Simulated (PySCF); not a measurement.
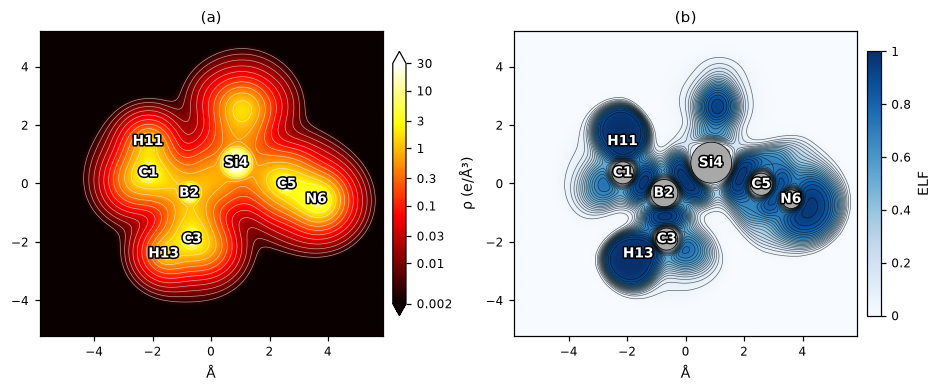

Figure. C5H10BNSi. (a) total electron density; (b) electron localisation function on the plane of atoms C3, B2 and Si4. Grey discs cover the atomic cores in the ELF map.

Geometry: GFN2-xTB.

Method: PBE0/pcSseg-1, SCF density, gas phase, non-relativistic (PySCF 2.14.0).

The calculation's input:

```
{"job": {"kind": "nmr", "xc": "PBE0", "basis": "pcSseg-1"}, "charge": 0, "multiplicity": 1}
C      1.735604     0.668035     1.164050
B      1.127792     0.048818    -0.152950
C      2.096243    -0.369693    -1.324675
Si    -0.767009    -0.199362    -0.344167
C     -1.572742    -0.854488    -1.894602
N     -2.011557    -1.258821    -2.875553
C     -1.986584    -0.586708     1.080674
C     -2.119478     0.817182     0.553565
H      2.599128     0.104462     1.517065
H      2.112324     1.670197     0.949685
H      1.038074     0.762537     1.994182
H      2.116756    -1.458211    -1.408097
H      3.126112    -0.041299    -1.199091
H      1.748421    -0.017819    -2.296102
H     -1.592073    -0.693852     2.080588
H     -2.817192    -1.250797     0.896071
H     -3.036157     1.053000     0.034553
H     -1.806422     1.613137     1.213147
```

Launched as:

```sh
OMP_NUM_THREADS=1 python probes_run.py task.json out
```

Q: Read the bonding off the picture.

A:
- The plane passes through C, B, Si, N and H nuclei.
- C–N (1.15 Å): the density is about 3.6 e/Å³ at the midpoint; the ELF peaks at about 0.85 between the atoms: a multiple bond.
- C–B (1.58 Å): ρ at the midpoint is about 1.4 e/Å³; the ELF peaks at about 1 between the atoms, as expected for a covalent bond.
- C–Si (1.87 Å): the density is about 0.88 e/Å³ at the midpoint; the ELF peaks at about 0.95 between the atoms, as expected for a shared electron pair.
- Si–B (1.92 Å): ρ at the midpoint is about 0.87 e/Å³; the ELF peaks at about 1 between the atoms (a covalent bond).
- C–H (1.09 Å): ρ at the midpoint is about 1.9 e/Å³; the ELF climbs to about 1 towards the hydrogen, as it does in any bond to H; a covalent bond by its length.
- The ELF also peaks beside N6, away from the bonds: lone-pair regions.

Cost: the PBE0/pcSseg-1 NMR shielding run behind this (18 atoms in its input) took 78 s of wall time on one thread of Arm Neoverse N1, with a peak memory of 0.9 GiB. The host was shared with other jobs, which can slow a run.
